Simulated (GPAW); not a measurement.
# Work function of 1T-PtTe2 monolayer at several levels, part 2 of 2

How far do functional and basis move the work function of 1T-PtTe2 monolayer? Where a layer proves gapped, the work function hangs on where the smearing puts the Fermi level, and the band edges take its place.

GPAW 26.7.0; GPAW, PAW setups; layer in a repeated cell with vacuum, relaxation of atoms and in-plane cell (the session's first sound run).

So far, upper work function (eV): step 3 (plane waves, PBE) 4.44; step 4 (revPBE) 4.33.

## 5. OptPBE vdW: xc = "optPBE-vdW"

Level of this step: GPAW, PAW setups; slab in vacuum (GPAW).

The same geometry under optPBE-vdW, to see how far the functional moves the levels against the vacuum (the van der Waals functionals take revPBE setups).

The input, run.py:

```python
import json
import numpy as np
from ase import Atoms
from gpaw import GPAW, PW

slab = Atoms(
    ['Te', 'Pt', 'Te'],
    positions=[
        [2.00688, 1.15867, 8.00000],
        [-0.00000, -0.00000, 9.38908],
        [0.00000, 2.31734, 10.77817]],
    cell=[[4.01375, 0.0, 0.0], [-2.00688, 3.47601, 0.0], [0.0, 0.0, 18.7782]],
    pbc=[True, True, False])

slab.calc = GPAW(mode=PW(400), xc='optPBE-vdW', kpts={'size': (9, 9, 1), 'gamma': True},
                 occupations={'name': 'fermi-dirac', 'width': 0.05}, nbands='160%',
                 convergence={'density': 1e-05}, maxiter=200,
                 poissonsolver={'dipolelayer': 'xy'},
                 symmetry={'tolerance': 1e-3}, txt='slab.txt')
result = {}
energy = slab.get_potential_energy()
fermi = slab.calc.get_fermi_level()
v = slab.calc.get_electrostatic_potential().mean((0, 1)) - fermi
n = slab.calc.get_pseudo_density().mean((0, 1))
L = slab.cell[2, 2]
z = np.arange(len(v)) * L / len(v)
low, high = slab.positions[:, 2].min(), slab.positions[:, 2].max()
below, above = np.interp([low - 5.8, high + 5.8], z, v)
slopes = [np.interp(x, z, np.gradient(v, z)) for x in (low - 5.8, high + 5.8)]
eps = np.array([[slab.calc.get_eigenvalues(k, s) for k in range(len(slab.calc.get_ibz_k_points()))]
                for s in range(slab.calc.get_number_of_spins())]) - fermi
top, bottom = eps[eps < 0].max(), eps[eps > 0].min()
dipole = slab.get_dipole_moment()[2]
print(f'energy {energy:.4f} eV, Fermi level {fermi:.4f} eV, dipole {dipole:.5f} e A')
print(f'potential 5.8 A off the faces, from the Fermi level: lower {below:.4f} eV, upper {above:.4f} eV')
print(f'slope of the potential there: lower {slopes[0]:.5f}, upper {slopes[1]:.5f} eV/A')
print(f'nearest levels on the mesh: {top:.4f} and {bottom:.4f} eV')
print('magnetic moment', round(slab.get_magnetic_moment(), 3))
result.update(energy=energy, fermi=fermi, dipole=dipole, below=below, above=above, slopes=slopes, edges=[top, bottom],
              z=z.tolist(), v=v.tolist(), n=n.tolist(), positions=slab.positions.tolist(),
              forces=slab.get_forces(apply_constraint=False).tolist(), moments=slab.get_magnetic_moments().tolist())
json.dump(result, open('result.json', 'w'))
```

Started as:

```bash
> OMP_NUM_THREADS=1 OPENBLAS_NUM_THREADS=1 python run.py
```

Log:

```text
energy -60.2477 eV, Fermi level -0.9842 eV, dipole -0.00094 e A
potential 5.8 A off the faces, from the Fermi level: lower 4.6742 eV, upper 4.6793 eV
slope of the potential there: lower 0.00001, upper -0.00001 eV/A
nearest levels on the mesh: -0.3166 and 0.3728 eV
magnetic moment 0.0
```

The job ended after 35 s (1 thread of Arm Neoverse V2, shared host; peak memory 0.39 GiB).

Numbers from this step:

| Property | Result |
| --- | --- |
| dipole along the normal | -9.43e-4 e·Å |
| levels nearest the Fermi level on the mesh | -0.3166, 0.3728 eV from the Fermi level |
| upper work function | 4.679 eV |
| lower work function | 4.674 eV |
| upper ionisation energy | 4.996 eV |

Electrostatic potential energy of an electron (without an applied field's), less the Fermi level, planar mean against z:

```
z (Å)  electrostatic potential energy of an electron (without an applied field's), less the Fermi level, planar mean (eV)
    0                                                                                                                4.68
    1                                                                                                                4.67
    2                                                                                                                4.67
    3                                                                                                                4.67
    4                                                                                                                4.67
    5                                                                                                                4.65
    6                                                                                                                4.40
    7                                                                                                                1.29
    8                                                                                                               -15.8
    9                                                                                                               -9.38
   10                                                                                                               -7.60
   11                                                                                                               -13.1
   12                                                                                                                2.76
   13                                                                                                                4.52
   14                                                                                                                4.67
   15                                                                                                                4.68
   16                                                                                                                4.68
   17                                                                                                                4.68
   18                                                                                                                4.68
```

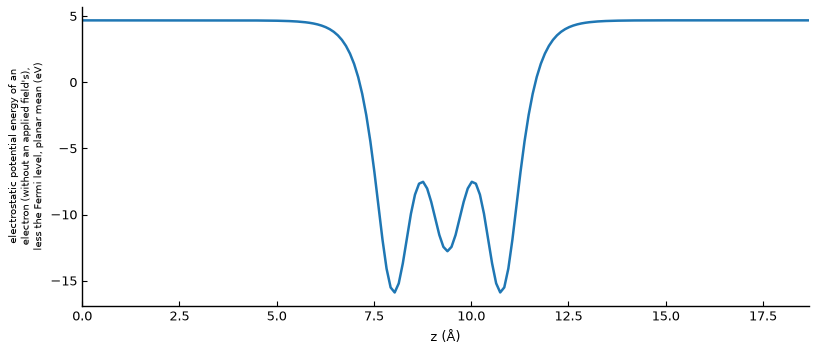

Electrostatic potential energy of an electron (without an applied field's), less the Fermi level, planar mean, plotted against z.

The highest filled level lies 0.317 eV under the Fermi level, so the ionisation energy from the upper face is 4.679 + 0.317 = 4.996 eV, against 4.773 eV in the base run.

## 6. Self-consistent run: xc = "LDA"

The same geometry under LDA, to see how far the functional moves the levels against the vacuum.

run.py: that of step 5 with these lines changed.

```diff
@@ -14,3 +14,3 @@
 
-slab.calc = GPAW(mode=PW(400), xc='optPBE-vdW', kpts={'size': (9, 9, 1), 'gamma': True},
+slab.calc = GPAW(mode=PW(400), xc='LDA', kpts={'size': (9, 9, 1), 'gamma': True},
                  occupations={'name': 'fermi-dirac', 'width': 0.05}, nbands='160%',
```

Log:

```text
energy -16.4048 eV, Fermi level -1.1033 eV, dipole -0.00096 e A
potential 5.8 A off the faces, from the Fermi level: lower 4.7055 eV, upper 4.7106 eV
slope of the potential there: lower 0.00004, upper -0.00004 eV/A
nearest levels on the mesh: -0.3150 and 0.3706 eV
magnetic moment 0.0
```

It took 22 s on 1 thread; peak memory 0.2 GiB.

This step gave:

```yaml
dipole_along_the_normal: -9.57e-4 e·Å
levels_nearest_the_fermi_level_on_the_mesh: -0.3150, 0.3706 eV from the Fermi level
upper_work_function: 4.711 eV
lower_work_function: 4.705 eV
upper_ionisation_energy: 5.026 eV
```

The highest filled level lies 0.315 eV under the Fermi level, so the ionisation energy from the upper face is 4.711 + 0.315 = 5.026 eV, against 4.773 eV in the base run.

## 7. Self-consistent run: xc = "vdW-DF2"

The same geometry under vdW-DF2, to see how far the functional moves the levels against the vacuum (the van der Waals functionals take revPBE setups).

run.py: that of step 6 with these lines changed.

```diff
@@ -14,3 +14,3 @@
 
-slab.calc = GPAW(mode=PW(400), xc='LDA', kpts={'size': (9, 9, 1), 'gamma': True},
+slab.calc = GPAW(mode=PW(400), xc='vdW-DF2', kpts={'size': (9, 9, 1), 'gamma': True},
                  occupations={'name': 'fermi-dirac', 'width': 0.05}, nbands='160%',
```

Log:

```text
energy -377.4256 eV, Fermi level -1.0580 eV, dipole -0.00094 e A
potential 5.8 A off the faces, from the Fermi level: lower 4.8332 eV, upper 4.8383 eV
slope of the potential there: lower -0.00019, upper 0.00019 eV/A
nearest levels on the mesh: -0.3062 and 0.3596 eV
magnetic moment 0.0
```

Run time: 34 s. Hardware: 1 thread; peak memory 0.39 GiB.

This step gave:

* dipole along the normal: -9.43e-4 e·Å
* levels nearest the Fermi level on the mesh: -0.3062, 0.3596 eV from the Fermi level
* upper work function: 4.838 eV
* lower work function: 4.833 eV
* upper ionisation energy: 5.145 eV

Table of electrostatic potential energy of an electron (without an applied field's), less the Fermi level, planar mean by z:

```
z (Å)  electrostatic potential energy of an electron (without an applied field's), less the Fermi level, planar mean (eV)
    0                                                                                                                4.84
    1                                                                                                                4.83
    2                                                                                                                4.83
    3                                                                                                                4.83
    4                                                                                                                4.83
    5                                                                                                                4.81
    6                                                                                                                4.54
    7                                                                                                                1.32
    8                                                                                                               -15.9
    9                                                                                                               -9.64
   10                                                                                                               -7.82
   11                                                                                                               -13.2
   12                                                                                                                2.83
   13                                                                                                                4.67
   14                                                                                                                4.82
   15                                                                                                                4.84
   16                                                                                                                4.84
   17                                                                                                                4.84
   18                                                                                                                4.84
```

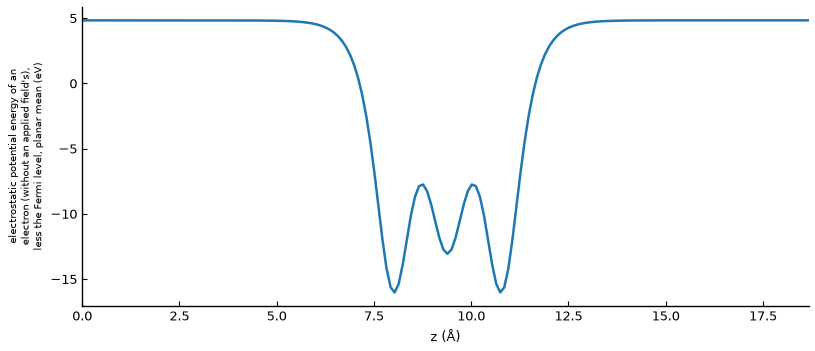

Electrostatic potential energy of an electron (without an applied field's), less the Fermi level, planar mean against z.

The highest filled level lies 0.306 eV under the Fermi level, so the ionisation energy from the upper face is 4.838 + 0.306 = 5.145 eV, against 4.773 eV in the base run.

## 8. Self-consistent run: xc = "RPBE"

The same geometry under RPBE, to see how far the functional moves the levels against the vacuum.

run.py: that of step 7 with these lines changed.

```diff
@@ -14,3 +14,3 @@
 
-slab.calc = GPAW(mode=PW(400), xc='vdW-DF2', kpts={'size': (9, 9, 1), 'gamma': True},
+slab.calc = GPAW(mode=PW(400), xc='RPBE', kpts={'size': (9, 9, 1), 'gamma': True},
                  occupations={'name': 'fermi-dirac', 'width': 0.05}, nbands='160%',
```

Log:

```text
energy -12.6716 eV, Fermi level -0.7007 eV, dipole -0.00094 e A
potential 5.8 A off the faces, from the Fermi level: lower 4.3265 eV, upper 4.3316 eV
slope of the potential there: lower 0.00002, upper -0.00002 eV/A
nearest levels on the mesh: -0.3499 and 0.4099 eV
magnetic moment 0.0
```

Elapsed: 27 s, on 1 thread; peak memory 0.21 GiB.

Numbers from this step:

```yaml
levels_nearest_the_fermi_level_on_the_mesh: -0.3499, 0.4099 eV from the Fermi level
upper_work_function: 4.332 eV
lower_work_function: 4.327 eV
upper_ionisation_energy: 4.681 eV
```

The highest filled level lies 0.350 eV under the Fermi level, so the ionisation energy from the upper face is 4.332 + 0.350 = 4.681 eV, against 4.773 eV in the base run.

## 9. Real-space grid: mode = "fd"

A real-space grid is a second complete basis, so it checks the plane-wave result.

run.py: that of step 8 with these lines changed.

```diff
@@ -3,3 +3,3 @@
 from ase import Atoms
-from gpaw import GPAW, PW
+from gpaw import GPAW
 
@@ -14,3 +14,3 @@
 
-slab.calc = GPAW(mode=PW(400), xc='RPBE', kpts={'size': (9, 9, 1), 'gamma': True},
+slab.calc = GPAW(mode='fd', h=0.18, xc='PBE', kpts={'size': (9, 9, 1), 'gamma': True},
                  occupations={'name': 'fermi-dirac', 'width': 0.05}, nbands='160%',
```

Log:

```text
energy -13.9596 eV, Fermi level -4.4384 eV, dipole -0.00042 e A
potential 5.8 A off the faces, from the Fermi level: lower 4.4358 eV, upper 4.4409 eV
slope of the potential there: lower -0.00004, upper 0.00004 eV/A
nearest levels on the mesh: -0.3349 and 0.3949 eV
magnetic moment 0.0
```

It took 83 s on 1 thread; peak memory 0.51 GiB.

This step gave:

```
dipole along the normal                    : -4.17e-4 e·Å
levels nearest the Fermi level on the mesh : -0.3349, 0.3949 eV from the Fermi level
upper work function                        : 4.441 eV
lower work function                        : 4.436 eV
upper ionisation energy                    : 4.776 eV
```

The highest filled level lies 0.335 eV under the Fermi level, so the ionisation energy from the upper face is 4.441 + 0.335 = 4.776 eV, against 4.773 eV in the base run.

## 10. Atomic orbitals: mode = "lcao"

Atom-centred orbitals end a few angstrom from the surface, which tests how much the density's tail matters.

run.py: that of step 9 with these lines changed.

```diff
@@ -14,4 +14,4 @@
 
-slab.calc = GPAW(mode='fd', h=0.18, xc='PBE', kpts={'size': (9, 9, 1), 'gamma': True},
-                 occupations={'name': 'fermi-dirac', 'width': 0.05}, nbands='160%',
+slab.calc = GPAW(mode='lcao', basis='dzp', h=0.18, xc='PBE', kpts={'size': (9, 9, 1), 'gamma': True},
+                 occupations={'name': 'fermi-dirac', 'width': 0.05}, nbands='120%',
                  convergence={'density': 1e-05}, maxiter=200,
```

Log:

```text
energy -12.6092 eV, Fermi level -4.2862 eV, dipole -0.00042 e A
potential 5.8 A off the faces, from the Fermi level: lower 4.2837 eV, upper 4.2888 eV
slope of the potential there: lower 0.00000, upper 0.00000 eV/A
nearest levels on the mesh: -0.3619 and 0.4175 eV
magnetic moment 0.0
```

Wall time 35 s (1 thread); peak memory 0.3 GiB.

Numbers from this step:

```yaml
dipole_along_the_normal: -4.18e-4 e·Å
levels_nearest_the_fermi_level_on_the_mesh: -0.3619, 0.4175 eV from the Fermi level
upper_work_function: 4.289 eV
lower_work_function: 4.284 eV
upper_ionisation_energy: 4.651 eV
```

The highest filled level lies 0.362 eV under the Fermi level, so the ionisation energy from the upper face is 4.289 + 0.362 = 4.651 eV, against 4.773 eV in the base run.

## 11. Cost and result by level

Times are for 1 thread of Arm Neoverse V2, shared host. The series side by side:

```
no.         run  upper ionisation energy (eV)  time  memory (GiB)
  1          pw                         4.773  25 s          0.21
  2      revPBE                         4.679  25 s          0.21
  3  optPBE vdW                         4.996  35 s          0.39
  4         LDA                         5.026  22 s           0.2
  5     vdW DF2                         5.145  34 s          0.39
  6        RPBE                         4.681  27 s          0.21
  7          fd                         4.776  83 s          0.51
  8        lcao                         4.651  35 s           0.3
```

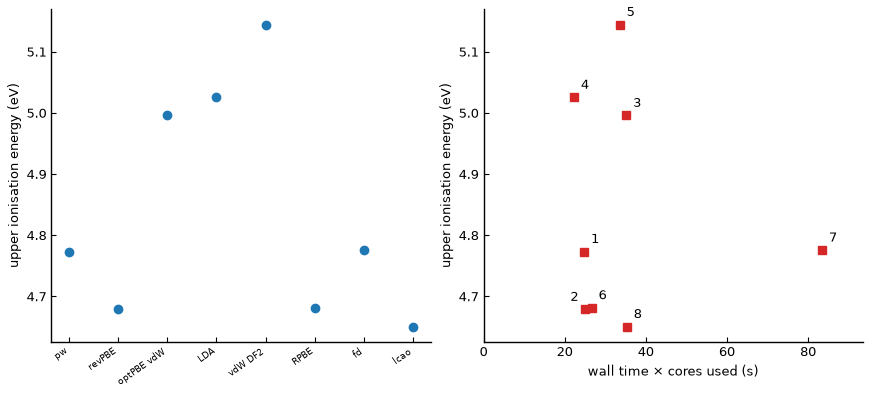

The series as plots; the last panel sets the first result against cost, with the runs numbered as in the table.

## 12. Side by side

Results and costs are gathered.

This step: comparison of work functions, dipole and cost (GPAW 26.7.0).

Ladder, by row:

```
      step  code  work function, upper (eV)  work function, lower (eV)  dipole (e Å)  wall time (s)  peak memory (GiB)  threads
        pw  GPAW                      4.439                      4.434      -9.46e-4          24.79               0.21        1
    revPBE  GPAW                       4.33                      4.325      -9.44e-4          25.08               0.21        1
optPBE-vdW  GPAW                      4.679                      4.674      -9.43e-4          35.15               0.39        1
       LDA  GPAW                      4.711                      4.705      -9.57e-4          22.29                0.2        1
   vdW-DF2  GPAW                      4.838                      4.833      -9.43e-4          33.56               0.39        1
      RPBE  GPAW                      4.332                      4.327      -9.43e-4          26.64               0.21        1
        fd  GPAW                      4.441                      4.436      -4.17e-4          83.44               0.51        1
      lcao  GPAW                      4.289                      4.284      -4.18e-4           35.3                0.3        1
```

## 13. Outcome

```json
{"work function, upper and lower face (Fermi level placed in the gap by the smearing)": "4.439 and 4.434 eV", "ionisation energy from the upper face (highest filled level on the mesh)": "4.77 eV", "electron affinity from the upper face (lowest empty Kohn-Sham level on the mesh)": "4.04 eV", "dipole along the normal": "-9.5e-4 e Å, near the numerical noise"}
```

**Reading.** With plane waves and PBE the ionisation energy from the upper face is 4.77 eV and the Kohn-Sham electron affinity 4.04 eV. The levels nearest the Fermi level on the mesh lie 0.729 eV apart, so the slab is gapped there: the smearing puts the Fermi level inside the gap, and from either face the ionisation energy is the work function plus 0.33 eV. Both are Kohn-Sham levels on the mesh, and semilocal gaps are too small, so the affinity tends to come out too large and the ionisation energy too small. Work functions of a gapped slab move with the place of the Fermi level in the gap; over the runs without a planted fault the highest filled level on the mesh lies 4.65 (lcao) to 5.14 eV (vdW-DF2) under the upper vacuum level. With elements this heavy, spin-orbit coupling can move band edges by tenths of an eV. The small printed dipole stands for a step of 12 meV from the lower to the upper face, and the probes find 5.1 meV; values this small are near the numerical noise of both. The layer's cell and atoms come from the relaxation; spin-orbit coupling and temperature are left out.

[Logs are printed without paths, hosts, clocks, repeated set-up lines and the standing remarks that a program may print on its own settings, such as how far it seeks lower states.]

[Hosts, paths, dates, database ids (printed as entryN), source tags and the programs' standing remarks are cut or masked in the printed files.]
